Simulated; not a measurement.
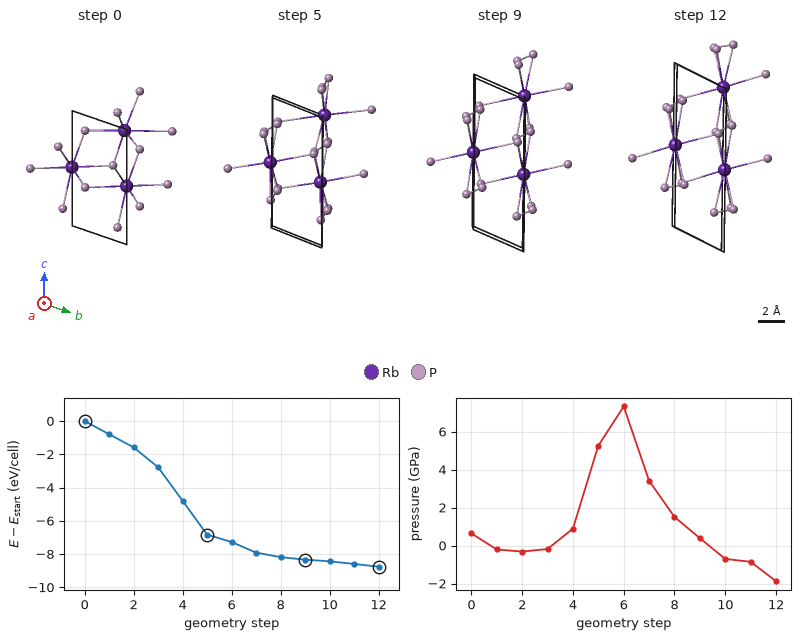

Frames of a relaxation of crystalline RbP₂ (built on the fluorite_225 type) (coarse preliminary run), marked on the history of the run. A ball-and-stick model of the cell of the calculation, reduced to other axes, seen along the a axis. Lengths and directions refer to the drawn axes.

Computed with an electronic-structure code, DFT PBE, scalar-relativistic, plane waves, PAW.

Input file:
```yaml
crystal:
  lattice:
    - [0.0908083272, 3.6175042397, 3.5722383661]
    - [3.6404326131, 3.6579313284, 0.0503812384]
    - [-3.6105166824, 7.2355654877, -3.6636037015]
  atoms:
    - { symbol: Rb, position: [-0.0535094809, 0.0115637894, 1.0151297838] }
    - { symbol: Rb, position: [0.5354857891, 0.4606508161, 0.4913112353] }
    - { symbol: P, position: [0.4309064822, 0.3972015439, 0.8791233567] }
    - { symbol: P, position: [0.8503572774, 0.8964275357, 0.3528970512] }
    - { symbol: P, position: [0.1207268681, 0.1155810627, 0.6279358658] }
    - { symbol: P, position: [0.6160330641, 0.6185752521, 0.1336027072] }
basis:
  ecutwfc: 420
kpoints:
  mp_grid: { grid: [6, 6, 6] }
hamiltonian:
  xc: pbe
scf:
  occupations: { method: gaussian, width: 0.1 }
output:
  forces: true
  stress: true
  eigenvalues: true
relax:
  adjacent_minimum: "off"
  f_tol: 0.015
  max_steps: 120
  cell: { stress_tol: 0.15 }
```

Launched with:
```bash
dft run input.yaml --threads 1 --pin off --max-ram 2560MiB --backend cpu --events-out ev --progress --plain --runs-dir out
```

Q: Describe the path.

A: The run was cut off at its time limit before the relaxation converged, so the last structure is only a point on the way. P3 moves most relative to the cell: 1.17 Å along [1 0 1]. By element the largest moves are P 1.17 Å, Rb 0.21 Å. The volume changes by −0.8 %, with a 5.000 → 3.778 Å (−24.5 %), b 5.085 → 4.557 Å (−10.4 %), c 8.878 → 12.597 Å (+41.9 %), α 106.4° → 113.6°, β 90.5° → 93.2°, γ 118.4° → 107.2°. Among the contacts that change: P3–P5 3.511 → 2.112 Å, P4–P6 3.406 → 2.082 Å, P4–P6 (another image) 3.532 → 2.506 Å, Rb1–P3 2.690 → 3.596 Å. New bonds form: P3–P5 (3.51 → 2.11 Å), P4–P6 (3.41 → 2.08 Å). Bond angles that change, for instance: Rb1–P3–Rb1 117.6° → 63.3°, Rb2–P5–Rb2 106.4° → 63.4°, Rb1–P6–Rb1 106.4° → 65.5°. The space group stays P1 (No. 1). After 12 geometry steps the energy has fallen by 8.756 eV per cell of the calculation. Largest force component: 1.9 eV/Å at the start, 0.74 eV/Å at the end. The pressure goes from 0.64 to −1.88 GPa. The run took 13 min on 1 thread of Arm Neoverse V1, on a shared host, peak memory 0.77 GiB. From step 0 to 5: P3 moves most (0.82 Å), volume −4.6 %, energy −6.830 eV per cell of the calculation. From step 5 to 9: P3 moves most (0.48 Å), volume +13.6 %, energy −1.506 eV per cell of the calculation. From step 9 to 12: P3 moves most (0.29 Å), volume −8.5 %, energy −0.421 eV per cell of the calculation.

```json
{"step": "0", "E − E(0), meV/atom": "0.00", "largest force component, eV/Å": "1.8752", "pressure, GPa": "0.64", "volume, Å³/atom": "31.269"}
{"step": "1", "E − E(0), meV/atom": "-132.03", "largest force component, eV/Å": "0.9151", "pressure, GPa": "-0.21", "volume, Å³/atom": "31.134"}
{"step": "2", "E − E(0), meV/atom": "-263.38", "largest force component, eV/Å": "1.1981", "pressure, GPa": "-0.32", "volume, Å³/atom": "30.914"}
{"step": "3", "E − E(0), meV/atom": "-462.48", "largest force component, eV/Å": "1.9275", "pressure, GPa": "-0.18", "volume, Å³/atom": "30.534"}
{"step": "4", "E − E(0), meV/atom": "-798.75", "largest force component, eV/Å": "2.8805", "pressure, GPa": "0.89", "volume, Å³/atom": "30.084"}
{"step": "5", "E − E(0), meV/atom": "-1138.30", "largest force component, eV/Å": "0.9198", "pressure, GPa": "5.27", "volume, Å³/atom": "29.832"}
{"step": "6", "E − E(0), meV/atom": "-1211.74", "largest force component, eV/Å": "3.1374", "pressure, GPa": "7.33", "volume, Å³/atom": "31.037"}
{"step": "7", "E − E(0), meV/atom": "-1318.36", "largest force component, eV/Å": "1.1286", "pressure, GPa": "3.42", "volume, Å³/atom": "32.595"}
{"step": "8", "E − E(0), meV/atom": "-1363.65", "largest force component, eV/Å": "0.4914", "pressure, GPa": "1.51", "volume, Å³/atom": "33.666"}
{"step": "9", "E − E(0), meV/atom": "-1389.23", "largest force component, eV/Å": "0.3244", "pressure, GPa": "0.39", "volume, Å³/atom": "33.892"}
{"step": "10", "E − E(0), meV/atom": "-1405.37", "largest force component, eV/Å": "0.2022", "pressure, GPa": "-0.70", "volume, Å³/atom": "33.520"}
{"step": "11", "E − E(0), meV/atom": "-1432.08", "largest force component, eV/Å": "0.6989", "pressure, GPa": "-0.85", "volume, Å³/atom": "32.436"}
{"step": "12", "E − E(0), meV/atom": "-1459.33", "largest force component, eV/Å": "0.7432", "pressure, GPa": "-1.88", "volume, Å³/atom": "31.014"}
```
